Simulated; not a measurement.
## Electronic structure of C$_{2}$H$_{10}$AlN (SMILES C[CH2][AlH2-][NH3+]) in real space

Input

```
crystal:
  periodic: [false, false, false]
  atoms:
    - {symbol: C, position_ang: [1.818731, 1.626627, -1.026399]}
    - {symbol: C, position_ang: [1.760200, 0.095939, -0.858630]}
    - {symbol: Al, position_ang: [-0.075972, -0.670949, -0.817055]}
    - {symbol: "N", position_ang: [-0.841677, 0.097610, -2.606249]}
    - {symbol: H, position_ang: [1.241355, 2.137786, -0.249016]}
    - {symbol: H, position_ang: [1.407350, 1.950142, -1.992254]}
    - {symbol: H, position_ang: [2.839601, 2.023143, -0.983404]}
    - {symbol: H, position_ang: [2.268837, -0.177841, 0.075179]}
    - {symbol: H, position_ang: [2.352938, -0.384356, -1.649345]}
    - {symbol: H, position_ang: [-0.255887, -2.235331, -1.116838]}
    - {symbol: H, position_ang: [-1.124609, 0.010841, 0.187594]}
    - {symbol: H, position_ang: [-0.802115, 1.114461, -2.607820]}
    - {symbol: H, position_ang: [-0.318388, -0.233267, -3.413651]}
    - {symbol: H, position_ang: [-1.813382, -0.174021, -2.735184]}
basis:
  gaussian:
    orbitals: def2-TZVPD
hamiltonian:
  xc: pbe0
output: {forces: true, orbitals: {seedname: orbitals}}
```

Launched as:

```sh
dft run input.yaml --threads 2 --pin off --max-ram 4350MiB --events-out events.jsonl --progress --plain --runs-dir runs
```

Geometry: B3LYP-D3(BJ)/6-311G**.

All numbers below come from isolated molecule in a Gaussian basis; Kohn-Sham density functional theory, functional PBE0.

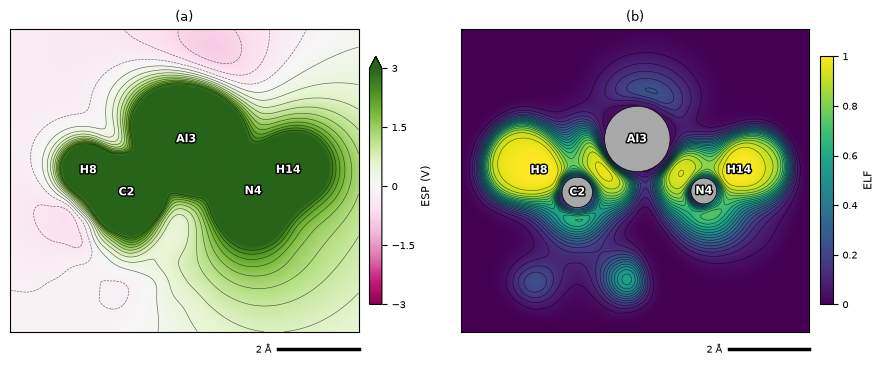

Figure 1. (a) molecular electrostatic potential; (b) ELF on the plane of atoms C2, Al3 and N4. Grey discs cover the atomic cores in the ELF map.

Describe what can be read from this map.

Answer. Atoms in the plane: C, Al, N and H.
C–Al (1.99 Å): the ELF peaks at about 0.95 between the atoms, as expected for a polar covalent bond.
Al–N (2.09 Å): the ELF peaks at about 0.95 in the valence shell of N, 0.7 Å from its nucleus, and is about 0.75 at the midpoint.
N–H (1.02 Å): the ELF climbs to about 1 towards the hydrogen, as it does in any bond to H (a covalent bond by its length).
C–H (1.10 Å): the ELF climbs to about 1 towards the hydrogen: a covalent bond by its length.
In this plane, outside the dense part of the molecule, the potential is most negative (−0.9 V) near H10, which lies off the plane.

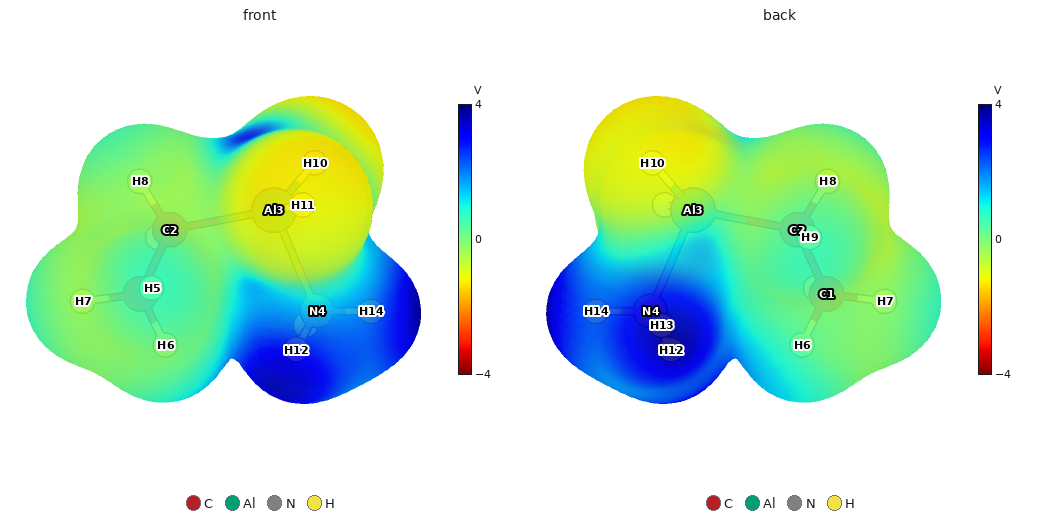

Figure 2. The electrostatic potential painted on the density surface at 0.004 e/bohr³, seen from the front and from behind; the colour scale runs from red (negative) to blue (positive).

Which sites attract a positive test charge, and which a negative one?

Answer. A positive charge is drawn to the negative regions and a negative charge to the positive ones. The most negative region (about −1.3 V, or −30 kcal/mol for a unit charge) lies over H10 and H11, the most positive (about +3.7 V, or +85 kcal/mol for a unit charge) over H13 and H14.

What dipole moment does the calculation give?

Answer. Its dipole moment is 4.88 D.

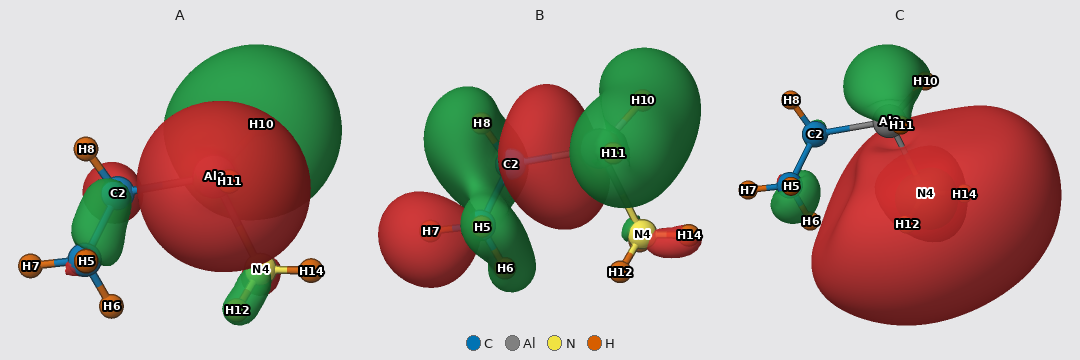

Figure 3. Three frontier orbitals at ±0.05 Å⁻³ᐟ² (green and red are the two phases), in no order.

Which picture is the HOMO−1, the HOMO and the LUMO?

Answer. A is the HOMO−1 (−7.27 eV). By Hirshfeld shares it lies mainly on Al3 (about 35 %), H11 (about 30 %) and H10 (about 30 %). B is the HOMO (−6.72 eV). It lies mainly on C2 (about 40 %), Al3 (about 20 %), C1 (about 10 %) and H10 (about 5 %). C is the LUMO (−0.66 eV). It lies mainly on H13 (about 20 %), H14 (about 20 %), H12 (about 20 %), Al3 (about 15 %) and N4 (about 15 %).

What is the HOMO–LUMO gap?

Answer. 6.06 eV between the orbital energies.

The run behind this (14 atoms in its input) took 16 s of wall time on 2 threads of Intel Xeon at 2.5 GHz (Skylake/Cascade Lake). The host was shared, and the program was a development build.
